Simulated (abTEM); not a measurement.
# Monolayer WSeS in a transmission electron microscope

Monolayer WSeS (WSe₂ with one face made of S), with a = 3.251 Å in the plane. Simulated picture (abTEM, multislice) for a parallel beam of 80 keV electrons through the single layer, with a spherical aberration of −8.0 µm and a 35 mrad aperture. Underfocus counts as positive. On the right, the intensity at the marked columns in five pictures at separate settings of the focus.

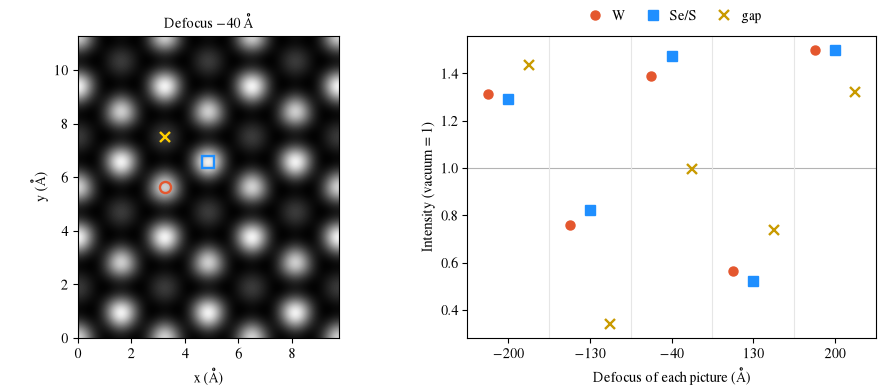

The Se/S column is dark at a defocus of 130 Å (0.52 of the vacuum level) and bright at 200 Å (1.50). So a spot's brightness alone doesn't tell whether an atom sits there. In the picture shown, the darkest of these places is the gap between the columns (1.00) and the brightest the Se/S column (1.47).

Cost of the run (abTEM, HRTEM image, WSeS): 8.1 s of wall time on 1 thread of Arm Neoverse N1, shared host.
